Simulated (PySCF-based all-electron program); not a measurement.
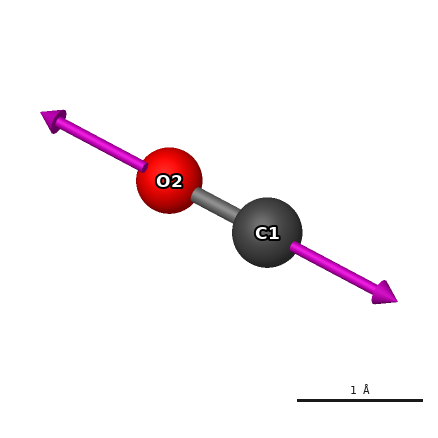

Arrows show the forces on the atoms, 0.03 Å of arrow for 1 eV/Å; forces under a tenth of the largest aren't drawn. Level of theory: r2SCAN, all-electron, scalar-relativistic (spin-free Dirac), large uncontracted Gaussian sets (PySCF-based all-electron program).

### Which bond do the forces act along most?

C1–O2, now 0.967 Å: the forces push its atoms apart, so a first step downhill lengthens it.

List the force components in the frame of the picture (x right, y up, z towards the viewer), in eV/Å.

```
atom      Fx      Fy      Fz
  C1   28.04  −14.89   13.75
  O2  −28.04   14.89  −13.75
```
